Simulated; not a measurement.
## Al$_{2}$P$_{2}$Cl: a changed input and its effect

System: Al$_{2}$P$_{2}$Cl (slab, 10 atoms in the cell).
Method of run A: DFT PBE+D3(BJ), scalar-relativistic, plane waves, PAW, PAW set soft_1, no spin polarisation.

Text and figures count atoms from 1; the logs count them from 0 in places.

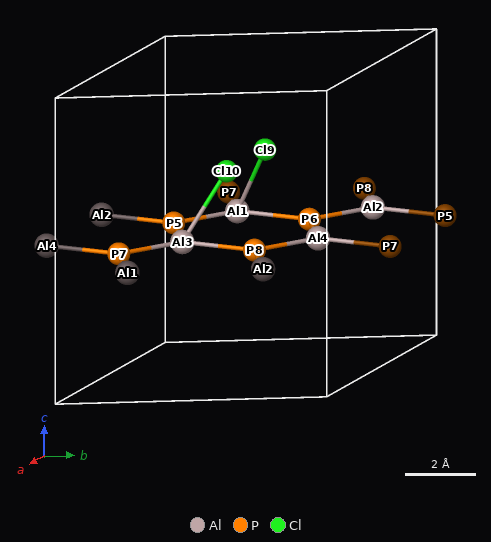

The input geometry (ball-and-stick view of the cell of the calculation, with the vacuum cut short, seen slightly off an axis; neighbours outside the cell are drawn fainter; atoms are numbered from 1 in the order of the input).

Input, run A:
```yaml
crystal:
  lattice:
    - [7.8526112915, -1.0e-10, 0.0]
    - [-3.9263056457, 6.8005608646, 0.0]
    - [0.0, 0.0, 18.0087508995]
  atoms:
    - { symbol: Al, position: [0.1666666667, 0.3333333333, 0.2226001638] }
    - { symbol: Al, position: [0.1666666667, 0.8333333333, 0.2226001638] }
    - { symbol: Al, position: [0.6666666667, 0.3333333333, 0.2226001638] }
    - { symbol: Al, position: [0.6666666667, 0.8333333333, 0.2226001638] }
    - { symbol: P, position: [0.3333333333, 0.1666666667, 0.2221142389] }
    - { symbol: P, position: [0.3333333333, 0.6666666667, 0.2221142389] }
    - { symbol: P, position: [0.8333333333, 0.1666666667, 0.2221142389] }
    - { symbol: P, position: [0.8333333333, 0.6666666667, 0.2221142389] }
    - { symbol: Cl, position: [0.3252173769, 0.5, 0.338099568] }
    - { symbol: Cl, position: [0.6747826231, 0.5, 0.338099568] }
basis:
  ecutwfc: 420
kpoints:
  mp_grid: { grid: [6, 6, 1] }
hamiltonian:
  xc: pbe
  pseudopotentials: { kind: paw, paw: { folder: soft_1 } }
  dispersion: d3bj
scf:
  occupations: { method: gaussian, width: 0.05 }
output:
  forces: true
  eigenvalues: true
efield:
  axis: 3
  dipole_correction: true
  ramp_width: 0.04
```

Launched with:
```bash
dft run input.yaml --threads 1 --pin off --max-ram 3072MiB --backend cpu --events-out ev --progress --plain --runs-dir out
```

Hardware: 1 thread of Arm Neoverse V1, 24 GiB of memory available, shared host.

Output, shortened to warnings, some set-up lines, iterations and results (run A):
```
Basis set: ecut = 420 eV, 18739 PW (Γ), exchange–correlation on 108×108×250 points (8 copies of the dense FFT grid, shifted against one another)
Symmetry: 2 space group operations
k-points: 13 of 36 (time reversal used)
Initial density: superposition of atomic densities (neutral atoms: chi_scale 0, normalization atom)
[...]
SCF iter   1: F=—  HF=-7336.282756 eV  |F-HF|=—  |Δ(HF+E_count)|=         —  Δρ=2.24e-2  dr2=8.12e0  ethr=3.10e-3  p=-0.000 e·Å  D=-4.96e-8 V/Å  ΔV_dip=0.00 eV  …
SCF iter   2: F=—  HF=-7334.935680 eV  |F-HF|=—  |Δ(HF+E_count)|=    1.35e0  Δρ=1.37e-2  dr2=3.79e0  ethr=3.10e-3  p=-0.235 e·Å  D=-4.42e-2 V/Å  ΔV_dip=0.80 eV  …
SCF iter   3: F=—  HF=-7333.949044 eV  |F-HF|=—  |Δ(HF+E_count)|=   9.87e-1  Δρ=3.52e-3  dr2=2.27e-1  ethr=3.10e-3  p=-0.253 e·Å  D=-4.75e-2 V/Å  ΔV_dip=0.86 eV  …
SCF iter   4: F=—  HF=-7333.911864 eV  |F-HF|=—  |Δ(HF+E_count)|=   3.72e-2  Δρ=1.43e-3  dr2=4.05e-2  ethr=4.94e-4  p=-0.204 e·Å  D=-3.84e-2 V/Å  ΔV_dip=0.69 eV  …
SCF iter   5: F=—  HF=-7333.909712 eV  |F-HF|=—  |Δ(HF+E_count)|=   2.15e-3  Δρ=6.17e-4  dr2=9.65e-3  ethr=8.81e-5  p=-0.271 e·Å  D=-5.11e-2 V/Å  ΔV_dip=0.92 eV  …
SCF iter   6: F=—  HF=-7333.908668 eV  |F-HF|=—  |Δ(HF+E_count)|=   1.04e-3  Δρ=2.09e-4  dr2=5.16e-4  ethr=2.10e-5  p=-0.257 e·Å  D=-4.83e-2 V/Å  ΔV_dip=0.87 eV  …
SCF iter   7: F=—  HF=-7333.908883 eV  |F-HF|=—  |Δ(HF+E_count)|=   2.15e-4  Δρ=7.77e-5  dr2=9.42e-5  ethr=1.12e-6  p=-0.259 e·Å  D=-4.88e-2 V/Å  ΔV_dip=0.88 eV  …
SCF iter   8: F=—  HF=-7333.908728 eV  |F-HF|=—  |Δ(HF+E_count)|=   1.55e-4  Δρ=2.32e-5  dr2=1.29e-5  ethr=2.05e-7  p=-0.261 e·Å  D=-4.90e-2 V/Å  ΔV_dip=0.88 eV  …
SCF iter   9: F=—  HF=-7333.908730 eV  |F-HF|=—  |Δ(HF+E_count)|=   2.49e-6  Δρ=8.48e-6  dr2=1.09e-6  ethr=2.80e-8  p=-0.261 e·Å  D=-4.91e-2 V/Å  ΔV_dip=0.88 eV  …
SCF iter  10: F=-7333.908731 eV  HF=-7333.908731 eV  |F-HF|=5.96e-8  |Δ(HF+E_count)|=   3.71e-7  Δρ=2.39e-6  dr2=7.76e-8  ethr=2.17e-10  p=-0.261 e·Å  D=-4.91e-2 V/Å  …
SCF 1 converged in 10 iterations: F = -7333.908731 eV  dr2 = 7.76e-8
SCF converged after 10 iterations
Free energy (F): -7333.908731 eV
Harris-Foulkes:  -7333.908731 eV  (|F-HF|=5.96e-8)
Internal energy: -7333.907445 eV  (E = F + TS)
E sigma→0 (E₀):  -7333.908088 eV
Entropy (-TS):   -0.001286 eV (-0.129 meV/atom)
Fermi energy:    -2.643218 eV
Dipole field:    D = -0.049151 V/Å  (p = -0.261224 e·Å, saw-weighted, corrected)
Work function:   Φ+ = 5.3540 eV   Φ− = 4.4688 eV
Levels:          The Fermi level and band energies are counted from a zero that moves with the ramp; work functions are not
--- Per-component energies (eV) ---
  E_band       = -387.083594
  E_kinetic    = 671.059453
  E_local      = -7903.317384  (includes V_loc(G=0)·N_el)
  E_nonlocal   = 234.513969
  E_hartree    = 3625.747779
  E_xc         = -654.279662
  E_vxc        = -589.069309  (∫ρ·V_xc dr)
  E_paw        = -5429.145415  (= ΣΔE_a)
  E_vpaw       = -50.852055  (= ΣTr[D̂ρ^β])
  E_aug_tail   = 0.000212  (compensation charges beyond the density's cutoff)
  E_efield     = 0.006420  (sawtooth field / dipole correction)
  E_vefield    = -0.905976  (∫n·V_field dr)
  E_ewald      = 2122.929162
  E_disp       = -1.421978  (pairwise vdW)
  E_smearing   = -0.001286  (= −TS)
  E_closure    = -0.000000  (closes the sum)
  Σ components = -7333.908731   (vs F -7333.908731, Δ=0.00e0)
--- Forces (eV/Å), atoms counted from 1 ---
  atom   1  Al     0.20827639    -0.54463639     0.87495901
  atom   2  Al     0.00000000     0.91082467    -0.37006203
  atom   3  Al    -0.20827639    -0.54463639     0.87495901
  atom   4  Al     0.00000000     0.82069872    -0.23283493
  atom   5  P     -0.00000000    -0.81044710    -0.59499016
  atom   6  P     -0.29911531     0.60279671    -0.81626012
  atom   7  P     -0.00000000    -0.18272394    -0.17781290
  atom   8  P      0.29911531     0.60279671    -0.81626012
  atom   9  Cl    -1.29078482    -0.42733098     0.62914413
  atom  10  Cl     1.29078482    -0.42733098     0.62914413
  max |Σ_I F_I| component: 1.40e-5 eV/Å
```

For run B the input was changed thus:
```diff
-    - { symbol: Cl, position: [0.3252173769, 0.5, 0.338099568] }
-    - { symbol: Cl, position: [0.6747826231, 0.5, 0.338099568] }
+    - { symbol: Cl, position: [0.3026771042, 0.5, 0.338099568] }
+    - { symbol: Cl, position: [0.6973228958, 0.5, 0.338099568] }
```

Predict how the results change.

With the same functional and potentials, run B lies 29.6 meV per atom lower. The gap on the mesh goes from 0.14 to 0.05 eV. The largest force goes from 1.498 to 1.176 eV/Å. The work function goes from 5.35 to 5.24 eV. The SCF takes 12 iterations against 10.

Output, shortened to warnings, some set-up lines, iterations and results (run B):
```
Basis set: ecut = 420 eV, 18739 PW (Γ), exchange–correlation on 108×108×250 points (8 copies of the dense FFT grid, shifted against one another)
Symmetry: 2 space group operations
k-points: 13 of 36 (time reversal used)
Initial density: superposition of atomic densities (neutral atoms: chi_scale 0, normalization atom)
[...]
SCF iter   1: F=—  HF=-7336.561299 eV  |F-HF|=—  |Δ(HF+E_count)|=         —  Δρ=2.23e-2  dr2=8.05e0  ethr=3.10e-3  p=-0.000 e·Å  D=-4.96e-8 V/Å  ΔV_dip=0.00 eV  …
SCF iter   2: F=—  HF=-7334.838222 eV  |F-HF|=—  |Δ(HF+E_count)|=    1.72e0  Δρ=1.15e-2  dr2=2.36e0  ethr=3.10e-3  p=-0.194 e·Å  D=-3.65e-2 V/Å  ΔV_dip=0.66 eV  …
SCF iter   3: F=—  HF=-7334.251375 eV  |F-HF|=—  |Δ(HF+E_count)|=   5.87e-1  Δρ=2.60e-3  dr2=2.17e-1  ethr=3.10e-3  p=-0.147 e·Å  D=-2.76e-2 V/Å  ΔV_dip=0.50 eV  …
SCF iter   4: F=—  HF=-7334.214113 eV  |F-HF|=—  |Δ(HF+E_count)|=   3.73e-2  Δρ=1.21e-3  dr2=5.19e-2  ethr=4.73e-4  p=-0.202 e·Å  D=-3.79e-2 V/Å  ΔV_dip=0.68 eV  …
SCF iter   5: F=—  HF=-7334.205632 eV  |F-HF|=—  |Δ(HF+E_count)|=   8.48e-3  Δρ=5.13e-4  dr2=6.89e-3  ethr=1.13e-4  p=-0.211 e·Å  D=-3.96e-2 V/Å  ΔV_dip=0.71 eV  …
SCF iter   6: F=—  HF=-7334.205428 eV  |F-HF|=—  |Δ(HF+E_count)|=   2.05e-4  Δρ=2.36e-4  dr2=1.63e-3  ethr=1.50e-5  p=-0.226 e·Å  D=-4.25e-2 V/Å  ΔV_dip=0.77 eV  …
SCF iter   7: F=—  HF=-7334.205252 eV  |F-HF|=—  |Δ(HF+E_count)|=   1.75e-4  Δρ=1.12e-4  dr2=3.11e-4  ethr=3.53e-6  p=-0.233 e·Å  D=-4.39e-2 V/Å  ΔV_dip=0.79 eV  …
SCF iter   8: F=—  HF=-7334.205209 eV  |F-HF|=—  |Δ(HF+E_count)|=   4.35e-5  Δρ=5.55e-5  dr2=7.60e-5  ethr=6.76e-7  p=-0.236 e·Å  D=-4.44e-2 V/Å  ΔV_dip=0.80 eV  …
SCF iter   9: F=—  HF=-7334.205018 eV  |F-HF|=—  |Δ(HF+E_count)|=   1.90e-4  Δρ=2.60e-5  dr2=1.65e-5  ethr=1.65e-7  p=-0.237 e·Å  D=-4.46e-2 V/Å  ΔV_dip=0.80 eV  …
SCF iter  10: F=—  HF=-7334.205018 eV  |F-HF|=—  |Δ(HF+E_count)|=   6.91e-7  Δρ=1.11e-5  dr2=2.72e-6  ethr=3.58e-8  p=-0.237 e·Å  D=-4.46e-2 V/Å  ΔV_dip=0.80 eV  …
SCF iter  11: F=—  HF=-7334.205018 eV  |F-HF|=—  |Δ(HF+E_count)|=   6.56e-8  Δρ=3.82e-6  dr2=3.04e-7  ethr=5.92e-9  p=-0.237 e·Å  D=-4.46e-2 V/Å  ΔV_dip=0.80 eV  …
SCF iter  12: F=-7334.205018 eV  HF=-7334.205018 eV  |F-HF|=2.87e-8  |Δ(HF+E_count)|=   9.98e-8  Δρ=9.25e-7  dr2=1.31e-8  ethr=2.17e-10  p=-0.237 e·Å  D=-4.46e-2 V/Å  …
SCF 1 converged in 12 iterations: F = -7334.205018 eV  dr2 = 1.31e-8
SCF converged after 12 iterations
Free energy (F): -7334.205018 eV
Harris-Foulkes:  -7334.205018 eV  (|F-HF|=2.87e-8)
Internal energy: -7334.199732 eV  (E = F + TS)
E sigma→0 (E₀):  -7334.202375 eV
Entropy (-TS):   -0.005286 eV (-0.529 meV/atom)
Fermi energy:    -2.567818 eV
Dipole field:    D = -0.044612 V/Å  (p = -0.237098 e·Å, saw-weighted, corrected)
Work function:   Φ+ = 5.2370 eV   Φ− = 4.4336 eV
Levels:          The Fermi level and band energies are counted from a zero that moves with the ramp; work functions are not
--- Per-component energies (eV) ---
  E_band       = -388.184569
  E_kinetic    = 670.940042
  E_local      = -7870.269413  (includes V_loc(G=0)·N_el)
  E_nonlocal   = 234.370217
  E_hartree    = 3608.727452
  E_xc         = -654.175767
  E_vxc        = -588.924723  (∫ρ·V_xc dr)
  E_paw        = -5429.226133  (= ΣΔE_a)
  E_vpaw       = -50.934688  (= ΣTr[D̂ρ^β])
  E_aug_tail   = 0.000210  (compensation charges beyond the density's cutoff)
  E_efield     = 0.005289  (sawtooth field / dipole correction)
  E_vefield    = -0.823379  (∫n·V_field dr)
  E_ewald      = 2106.848109
  E_disp       = -1.419737  (pairwise vdW)
  E_smearing   = -0.005286  (= −TS)
  E_closure    = -0.000000  (closes the sum)
  Σ components = -7334.205018   (vs F -7334.205018, Δ=0.00e0)
--- Forces (eV/Å), atoms counted from 1 ---
  atom   1  Al     0.18676870    -0.63367077     0.81297338
  atom   2  Al     0.00000000     0.90844393    -0.38082342
  atom   3  Al    -0.18676870    -0.63367077     0.81297338
  atom   4  Al     0.00000000     0.87949547    -0.27533288
  atom   5  P     -0.00000000    -0.65813784    -0.51506804
  atom   6  P     -0.26517237     0.66553238    -0.93219167
  atom   7  P     -0.00000000    -0.24936427    -0.21480312
  atom   8  P      0.26517237     0.66553238    -0.93219167
  atom   9  Cl    -0.49007573    -0.47208199     0.81221960
  atom  10  Cl     0.49007573    -0.47208199     0.81221960
  max |Σ_I F_I| component: 2.49e-5 eV/Å
```

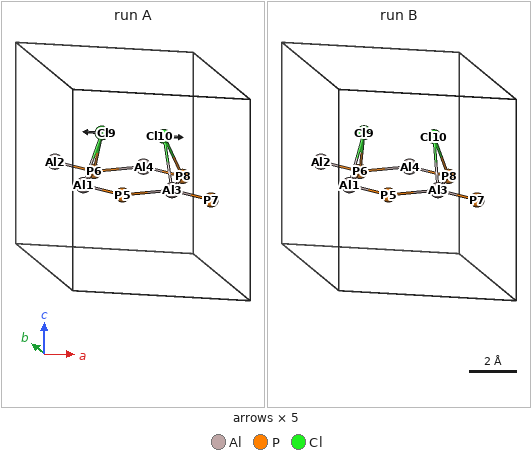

The two input geometries at one scale (ball-and-stick view of the cell of the calculation, with the vacuum cut short, seen slightly off an axis). The black arrows on the first give the shifts of the atoms relative to the cell, magnified 5 times. The largest moves, 0.18 Å, are those of Cl9 and Cl10. Al and P stay in place. The lattice vectors keep their values. Among the contacts that change: Al1–Cl9 2.441 → 2.405 Å, P6–Cl9 2.449 → 2.412 Å.

The two runs side by side:

| quantity | run A | run B |
| --- | --- | --- |
| outcome | converged | converged |
| free energy per atom (eV) | −733.3909 | −733.4205 |
| energy per atom, smearing taken to zero (eV) | −733.3908 | −733.4202 |
| gap on the mesh (eV) | 0.14 | 0.05 |
| work function (eV) | 5.35 | 5.24 |
| largest force (eV/Å) | 1.498 | 1.176 |
| SCF iterations | 10 | 12 |
| irreducible k-points | 13 | 13 |
| plane waves at Γ | 18739 | 18739 |
| wall time (shared host) | 46 s | 48 s |
